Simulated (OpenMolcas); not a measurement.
**AlNH2ClF (SMILES [NH2][Al]([F])[Cl]) at revPBE/ANO-L-VDZ**

Aim: the energy difference between two shapes of AlNH2ClF at revPBE/ANO-L-VDZ, from 2 runs. 

Program for the calculation: OpenMolcas 26.06.

2 further runs of the same task are left out: 2 set aside as unsound or not needed.

### Step 1. The system as given

AlNH2ClF: 6 atoms, total charge 0, spin state singlet. SMILES: `[NH2][Al]([F])[Cl]`. The shape is that of a PBE0-D4/def2-TZVP optimisation.

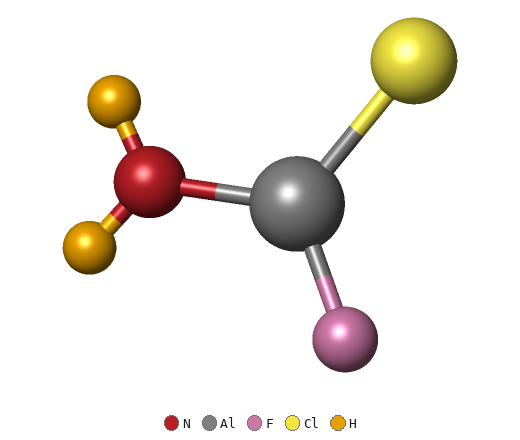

The structure, seen from a chosen angle (nitrogen red, aluminium grey, fluorine pink, chlorine yellow, hydrogen amber).

### Step 2. Energy and gradient at revPBE/ANO-L-VDZ

Contents of input.xyz:

```xyz
6

N     -0.112300     0.982600    -0.025800
Al     0.152500    -0.739100     0.092300
F      1.041800    -1.345500     1.331100
Cl    -0.641100    -2.049400    -1.313600
H      0.246300     1.661500     0.624800
H     -0.645100     1.426000    -0.754900
```

Contents of mol.inp:

```
&GATEWAY
  Coord = input.xyz
  Basis = ANO-L-VDZ
  Group = NoSym

&SEWARD

&SCF
  KSDFT = revPBE
  PrOrbitals = 1

&ALASKA
```

Run with:

```sh
export MOLCAS_MEM=1860
pymolcas mol.inp > mol.log
```

What it wrote:

```text
--- Start Module: gateway ---
[...]
--- Stop Module: gateway /rc=_RC_ALL_IS_WELL_ ---
[...]
      Basis functions           48
[...]
--- Start Module: scf ---
[...]
       Convergence after  14 Iterations
[...]
::    Total KS-DFT energy                            -858.4138613868
[...]
      Total spin, S                                     0.0000000000
[...]
      Total electronic charge=   48.000000
      Total            charge=   -0.000000
[...]
      Dipole Moment (debye):
      Origin of the operator (angstrom)=   -0.0050   -1.0344   -0.1923
                   X= -5.4771E-01               Y=  3.2038E+00               Z= -3.0242E-01           Total=  3.2643E+00
      Quadrupole Moment (debye*angstrom):
[...]
--- Stop Module: scf /rc=_RC_ALL_IS_WELL_ ---
[...]
--- Start Module: alaska ---
[...]
 *              Molecular gradients               *
 **************************************************
  Irreducible representation: a
 ------------------------------------------------------------------------------------------
                              X                       Y                       Z
 ------------------------------------------------------------------------------------------
  N1               -6.06279472503246E-04    1.47409750914740E-03   -6.86037775692094E-04
  AL2               1.38911313152883E-02   -2.41481824770795E-02    1.69663882377828E-02
  F3               -3.27730012162810E-02    2.17683682217196E-02   -4.57424160547273E-02
  CL4               1.54774630852756E-02    2.54848242649643E-02    2.74174012177415E-02
  H5               -8.21239389127260E-03   -1.46384321048840E-02   -1.47290890573988E-02
  H6                1.22230801794774E-02   -9.94067541386823E-03    1.67737534322985E-02
 ------------------------------------------------------------------------------------------
--- Stop Module: alaska /rc=_RC_ALL_IS_WELL_ ---
[...]
```

Wall time 11 s (1 thread of Arm Neoverse V1, shared host); peak memory 0.38 GiB.

### Step 3. The distorted shape

Contents of input.xyz:

```xyz
6

N      0.074638     0.840087    -0.261089
Al     0.064126    -0.819667     0.117100
F      1.183880    -1.353125     1.322269
Cl    -0.890807    -2.037748    -1.344313
H      0.127600     1.578152     0.589497
H     -0.684581     1.251878    -0.721258
```

Contents of mol.input:

```
&gateway
 coord=input.xyz
 basis=ANO-L-VDZ
 group=NoSym

&seward

&scf
 ksdft=revPBE
 prorbitals=1

&alaska
```

Run with:

```sh
export MOLCAS_MEM=1860
pymolcas mol.input > mol.log
```

What it wrote:

```text
--- Start Module: gateway ---
[...]
--- Stop Module: gateway /rc=_RC_ALL_IS_WELL_ ---
[...]
      Basis functions           48
[...]
--- Start Module: scf ---
[...]
       Convergence after  14 Iterations
[...]
::    Total KS-DFT energy                            -858.3936770934
[...]
      Total spin, S                                     0.0000000000
[...]
      Total electronic charge=   48.000000
      Total            charge=   -0.000000
[...]
      Dipole Moment (debye):
      Origin of the operator (angstrom)=   -0.0665   -1.0773   -0.2322
                   X= -2.0878E+00               Y=  2.8979E+00               Z=  8.6528E-01           Total=  3.6750E+00
      Quadrupole Moment (debye*angstrom):
[...]
--- Stop Module: scf /rc=_RC_ALL_IS_WELL_ ---
[...]
--- Start Module: alaska ---
[...]
 *              Molecular gradients               *
 **************************************************
  Irreducible representation: a
 ------------------------------------------------------------------------------------------
                              X                       Y                       Z
 ------------------------------------------------------------------------------------------
  N1               -1.18155598624528E-02   -8.03596126633455E-02   -7.79291689376711E-02
  AL2              -1.79313288262303E-02    4.21274812984771E-02   -9.93629576524402E-03
  F3               -2.46685344640163E-03    6.78108293489821E-03   -8.31051339702960E-03
  CL4               1.09531077428944E-02    1.80486562966724E-02    1.25473054314504E-02
  H5               -1.86043402400625E-02    3.30679266289877E-02    3.44737335002323E-02
  H6                3.98649746322830E-02   -1.96655344956786E-02    4.91549391682808E-02
 ------------------------------------------------------------------------------------------
--- Stop Module: alaska /rc=_RC_ALL_IS_WELL_ ---
[...]
```

Run time: 11 s. Hardware: 1 thread of Arm Neoverse V1, shared host; peak memory 0.38 GiB.

### Step 4. Summary of results

Level: revPBE/ANO-L-VDZ.

| quantity | value |
| --- | --- |
| first shape: total energy | -858.41386 Eh |
| first shape: dipole moment | 3.26 D |
| first shape: HOMO energy | -7.07 eV |
| first shape: LUMO energy | -1.95 eV |
| first shape: HOMO–LUMO gap | 5.12 eV |
| first shape: largest force on an atom | 3.103 eV/Å |
| distorted shape: total energy | -858.39368 Eh |
| distorted shape: dipole moment | 3.67 D |
| distorted shape: HOMO energy | -7.37 eV |
| distorted shape: LUMO energy | -2.79 eV |
| distorted shape: HOMO–LUMO gap | 4.58 eV |
| distorted shape: largest force on an atom | 5.788 eV/Å |
| energy change with the atoms displaced | 0.549 eV |

With the atoms displaced the energy rises by 0.55 eV (53.0 kJ/mol). The first shape isn't relaxed at this level, so the change isn't measured from a minimum. The largest force (first shape) is 3.10 eV/Å: the shape isn't a stationary point for this species at this level. Mulliken charges (first shape) run from -0.98 on N1 to +1.27 on Al2; they depend strongly on the basis. Mulliken charges (distorted shape) run from -0.88 on N1 to +1.23 on Al2; they depend strongly on the basis.
